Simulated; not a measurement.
# Quasiparticle gap of TeWS (2H monolayer (Janus)), part 2 of 2

How far does one-shot GW move the HSE06 gap of TeWS (2H monolayer (Janus))?

HSE06, then G0W0 on it, plane waves, PAW. Known limits of the many-body steps: not at the basis limit; coarse mesh for a sheet; no spin-orbit coupling.

So far. Step 2 (HSE06 levels on the mesh and at the corners of the zone): The gap is indirect, with the least direct gap 0.32 eV higher.

In doubt: masses and optical values from hybrid runs of this build are listed as unsure, which bears on the screening that GW takes from such a start.

**3. The quasiparticle correction**

Now the one-shot GW correction: screening in the RPA, then the self-energy of the levels asked for. This step takes PAW set soft_1 files.

This step: G0W0 on HSE06, plane waves, PAW; PAW set soft_1.

Contents of input.yaml:

```yaml
crystal:
  lattice:
    - [3.3167093228, 0.0, 0.0]
    - [-1.6583546614, 2.8723545305, 0.0]
    - [0.0, 0.0, 30.0]
  atoms:
    - { symbol: W, position: [0.3333333333, 0.6666666667, 0.5071411286] }
    - { symbol: S, position: [0.6666666667, 0.3333333333, 0.5563709437] }
    - { symbol: Te, position: [0.6666666667, 0.3333333333, 0.4436290563] }
  periodic: [true, true, false]
kpoints:
  mp_grid: { grid: [6, 6, 1] }
hamiltonian:
  xc: hse06
  pseudopotentials: { kind: paw, paw: { folder: soft_1 } }
scf:
  occupations: { method: fixed }
gw:
  n_empty_bands: 257
  ecut_chi: 54.0
  qp_bands: [v2, c2]
  qp_kpoints: band_edges
  screening: { model: contour_deformation }
```

Command:

```
$ dft run input.yaml --threads 4 --pin off --max-ram 17510MiB --backend cpu --events-out ev --progress --plain --runs-dir out
```

Numbers of over 12 decimals in the logs are rounded to 6 here.

The program printed:

```text
[...]
Crystal: 3 atoms, lattice volume = 285.803 Å³
Basis set: ecut = 420 eV, 5657 PW (Γ)
Bands: 22, of which v1, the nominal top of the filled ones, is band 18 counted from 1 (17 counted from 0)
Symmetry: 6 space group operations
[...]
k-points: 7 of 36 (time reversal used)
[...]
SCF iter   9: F=-18269.119060 eV  HF=-18269.119097 eV  |F-HF|=3.76e-5  |Δ(HF+E_count)|=   6.98e-5  Δρ=1.90e-4  dr2=1.93e-4  ethr=2.57e-6  ⟨swp⟩=2.3  Hψ=346  notcnv=0
SCF 1 stopped early in 9 iterations: F = -18269.119060 eV  dr2 = 1.93e-4
[...]
Frozen-core exchange: fock
SCF iter   1: F=—  HF=-18274.997814 eV  |F-HF|=—  |Δ(HF+E_count)|=         —  Δρ=3.15e-3  dr2=5.33e-2  ethr=5.36e-6  ⟨swp⟩=8.6  Hψ=763  notcnv=0
[...]
SCF iter   8: F=-18274.992355 eV  HF=-18274.992356 eV  |F-HF|=5.59e-7  |Δ(HF+E_count)|=   7.43e-6  Δρ=1.23e-5  dr2=3.99e-6  ethr=1.54e-7  ⟨swp⟩=4.0  Hψ=396  notcnv=0  defer=1
SCF 2 stopped early in 8 iterations: F = -18274.992355 eV  dr2 = 3.99e-6
[...]
hybrid outer 1: dexx = +7.829e-3 eV, tail = 3.34e-5 eV
[...]
Frozen-core exchange: fock
SCF iter   1: F=—  HF=-18274.992378 eV  |F-HF|=—  |Δ(HF+E_count)|=         —  Δρ=2.49e-5  dr2=8.85e-7  ethr=4.64e-7  ⟨swp⟩=3.4  Hψ=361  notcnv=0
[...]
SCF iter   3: F=-18274.992378 eV  HF=-18274.992378 eV  |F-HF|=2.96e-8  |Δ(HF+E_count)|=   2.82e-8  Δρ=3.33e-6  dr2=8.73e-8  ethr=4.52e-10  ⟨swp⟩=4.4  Hψ=473  notcnv=0  defer=1
SCF 3 converged in 3 iterations: F = -18274.992378 eV  dr2 = 8.73e-8
[...]
NSCF: frozen V_eff on 7 k-points
Exchange-term sweep: 0 of 7 (spin, k) points
Exchange-term sweep: 1 of 7 (spin, k) points
Exchange-term sweep: 2 of 7 (spin, k) points
Exchange-term sweep: 3 of 7 (spin, k) points
Exchange-term sweep: 4 of 7 (spin, k) points
Exchange-term sweep: 5 of 7 (spin, k) points
Exchange-term sweep: 6 of 7 (spin, k) points
Exchange-term sweep: 7 of 7 (spin, k) points
G₀W₀ screening: q 1/7
[... further progress lines ...]
[...]
Free energy (F): -18274.992378 eV
Frozen-core exchange: fock
[...]
Internal energy: -18274.992378 eV  (E = F + TS)
E sigma→0 (E₀):  -18274.992378 eV
Fermi energy:    -5.414283 eV
[...]
--- Band table (eV; the first three rows and the last of 7) ---
  k-point 0: bands = [... 14 lower, -8.5636, -6.4000, -6.4000, -5.4143, -1.9281, -1.9281]
  k-point 1: bands = [... 14 lower, -8.5173, -7.1959, -6.6982, -5.7535, -2.7287, -1.9861]
  k-point 2: bands = [... 14 lower, -8.8534, -7.9049, -6.6614, -6.4676, -3.2231, -2.5599]
  k-point 6: bands = [... 14 lower, -9.6110, -9.3917, -7.9684, -5.6769, -3.5045, -2.3159]
  the weakly bound empty levels are not read free of the cell's end (exact_exchange)
  guard bands above this table: 2 of the run's 22 bands. The solve was not asked for them (output.publish_guard_bands: true or output.eigenvalues: true publishes all)
--- G₀W₀: contour deformation, 6 samples at zero and on the imaginary axis and 2 off it, 36 q-points, 257 empty bands' worth ---
  eigenvalues of the whole cell's RPA ε∞ on this k-mesh (on a slab, of 1 + 4πα/V) = 1.1784, 3.6911, 3.6911; static W/v taken at q = 0 is 0.475953
  gw.qp_kpoints: band_edges: 7 of 7 stored k-points solved, in 1 pass; an edge of the gap read off the rows below is read off those points alone
    ik  band        ε_KS         Σx   Σc(E_QP)       V_xc       Z   E_QP_lin       E_QP  E_QP is
     0    17     -6.4000   -19.6617     1.1213   -18.8298  0.7584    -6.1120    -6.1105  root
     0    18     -5.4143   -17.7189     0.9172   -16.9329  0.7590    -5.2834    -5.2831  root
     0    19     -1.9281   -13.5812    -3.5673   -17.7176  0.7527    -1.3504    -1.3590  root
     0    20     -1.9281   -13.5812    -3.5673   -17.7176  0.7527    -1.3504    -1.3590  root
     1    17     -6.6982   -19.2557     1.2298   -18.2984  0.7562    -6.4272    -6.4257  root
     1    18     -5.7535   -18.3471     1.1394   -17.4015  0.7549    -5.5604    -5.5598  root
     1    19     -2.7287   -12.2200    -3.2227   -15.9552  0.7701    -2.2101    -2.2162  root
     1    20     -1.9861   -13.6859    -3.4689   -17.7052  0.7496    -1.4278    -1.4357  root
     2    17     -6.6614   -18.1251     1.4459   -16.8893  0.7455    -6.4523    -6.4513  root
     2    18     -6.4676   -18.3946     1.3301   -17.2832  0.7652    -6.2498    -6.2489  root
     2    19     -3.2231   -12.7983    -3.3381   -16.6396  0.7650    -2.7144    -2.7200  root
     2    20     -2.5599   -14.7174    -3.5494   -18.8302  0.7514    -1.9885    -1.9966  root
     3    17     -6.5492   -17.6255     1.4405   -16.3488  0.7531    -6.3860    -6.3854  root
     3    18     -6.2177   -17.6662     1.3834   -16.4642  0.7726    -6.0369    -6.0363  root
     3    19     -2.6521   -12.1379    -3.6070   -16.1817  0.7592    -2.2104    -2.2153  root
     3    20     -2.4679   -16.0983    -3.9148   -20.5802  0.7409    -1.8920    -1.9009  root
     4    17     -7.3480   -17.6812     1.5942   -16.2376  0.7581    -7.1980    -7.1975  root
     4    18     -5.9991   -18.7001     1.2198   -17.7072  0.7559    -5.7731    -5.7722  root
     4    19     -3.5260   -12.9022    -3.0761   -16.5147  0.7696    -2.9839    -2.9897  root
     4    20     -2.5178   -13.7857    -3.6410   -17.9477  0.7540    -1.9896    -1.9967  root
     5    17     -7.7610   -18.1379     2.1057   -16.1945  0.7492    -7.5994    -7.5987  root
     5    18     -5.9797   -17.9347     0.9510   -17.1640  0.7589    -5.8000    -5.7994  root
     5    19     -3.1366   -13.5127    -3.3065   -17.3380  0.7607    -2.6119    -2.6179  root
     5    20     -2.2459   -15.4005    -3.9646   -19.9019  0.7396    -1.6995    -1.7092  root
     6    17     -7.9684   -18.7519     2.2051   -16.7507  0.7417    -7.7654    -7.7645  root
     6    18     -5.6769   -17.7393     0.5449   -17.3462  0.7607    -5.5254    -5.5250  root
     6    19     -3.5045   -15.0772    -3.3023   -18.9770  0.7556    -2.8997    -2.9071  root
     6    20     -2.3159   -12.7007    -3.5195   -16.7169  0.7617    -1.8131    -1.8193  root
```

The job ended after 3.4 min (4 threads of Arm Neoverse V2, shared host; peak memory 4 GiB; 13 min of CPU time).

Numbers from this step:

```yaml
bands_summed: 275
plane_waves_in_the_screening_matrix: 209
q_points_in_the_mesh: 36
g0w0_gap_on_the_mesh: 2.293 eV
k_of_the_valence_top: 0, 0, 0
k_of_the_conduction_bottom: 0.1667, 0.1667, 0
starting_gap_on_the_mesh: 1.888 eV
z_at_the_valence_top: 0.7590
z_at_the_conduction_bottom: 0.7696
least_direct_g0w0_gap_on_the_computed_points: 2.618 eV
```

The gap on the mesh goes from 1.89 eV to 2.29 eV, a correction of +0.41 eV. Between the two edge states, bare exchange in place of the xc potential would open the gap by 4.40 eV, and correlation takes back 3.99 eV. The start differs from the 1.85 eV found before because this mesh misses an edge.

Limits: finite bands, cutoff and mesh; coarse mesh for a sheet; no spin-orbit coupling. v1 is the top filled band, c1 the lowest empty one. Levels before and after the correction, in eV, zero at the valence-band top of each column:

```csv
,conduction bottom,valence top
HSE06,1.89,0.00
G0W0,2.29,0.00
```

```csv
,level,occupation,energy (eV)
HSE06,Γ v2,2,-0.986
HSE06,Γ v1,2,0.000
HSE06,Γ c1-c2,0,3.486
HSE06,(0.167 0.167 0) v2,2,-1.934
HSE06,(0.167 0.167 0) v1,2,-0.585
HSE06,(0.167 0.167 0) c1,0,1.888
HSE06,(0.167 0.167 0) c2,0,2.897
G0W0,Γ v2,2,-0.827
G0W0,Γ v1,2,0.000
G0W0,Γ c1-c2,0,3.924
G0W0,(0.167 0.167 0) v2,2,-1.914
G0W0,(0.167 0.167 0) v1,2,-0.489
G0W0,(0.167 0.167 0) c1,0,2.293
G0W0,(0.167 0.167 0) c2,0,3.286
```

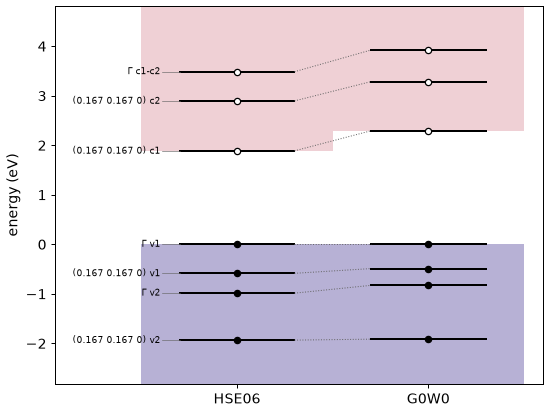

Levels before and after the correction. Shaded: valence and conduction bands. Filled marks are occupied levels, open marks empty ones.

How the two edges are built up, in eV (the quasiparticle level is the starting level plus Σx plus Σc less Vxc):

```csv
run,edge,start,Σx,Σc,Vxc,Z,QP
G0W0,valence top,-5.41,-17.72,0.92,-16.93,0.76,-5.28
G0W0,conduction bottom,-3.53,-12.90,-3.08,-16.51,0.77,-2.99
```

For a hybrid start, Vxc holds its share of exact exchange.

The mesh misses an edge: the HSE06 gap is 1.89 eV on it and 1.85 eV over the chosen points and its own mesh together. Taking the shift of +0.41 eV as rigid gives 2.26 eV for the zone.

**4. Summary of results**

| Quantity | Value |
| --- | --- |
| HSE06 gap | 1.85 eV, indirect |
| G0W0 gap on the mesh | 2.29 eV, from k = Γ to k = (0.167, 0.167, 0.000) |
| G0W0 gap over the zone (rigid shift) | 2.26 eV |
| GW settings | 6×6×1 mesh, 257 empty bands, screening to 54 eV, PAW set soft_1 files |
| known limits | not at the basis limit; coarse mesh for a sheet; no spin-orbit coupling |

**Reading.** The correction moves the gap on the mesh from 1.89 eV to 2.29 eV (+0.41 eV): the valence edge shifts by +0.13 eV and the conduction edge by +0.54 eV on the run's own scale; in a sheet such absolute shifts are far from their band limit. Z is 0.76 and 0.77 at the edges, as usual for well-defined quasiparticles. The GW step took 3.4 min, about 4.0 times the 52 s of the HSE06 step. Bands and cutoff are finite, so the gap is not at the basis limit. The miss can reach some tenths of an eV and take either sign; the mesh is an error of its own. The mesh in the plane is coarse for a sheet; gap and any exciton binding can still move on denser ones. The many-body steps are scalar-relativistic: spin-orbit coupling is not in them.

[Paths, hosts, dates, memory and timing lines, banners, echoed tables and standing remarks are left out of the program output.]

[Logs are printed without paths, hosts, clocks, repeated set-up lines and the standing remarks that a program may print on its own settings, such as how far it seeks lower states.]

[Runs of the session that timed out or met a known fault of the program may be left out.]

[Cells called generated may have been cut or substituted from an entry of the Crystallography Open Database or the Materials Project.]

[Hosts, paths, dates, database ids (printed as entryN), source tags and the programs' standing remarks are cut or masked in the printed files.]
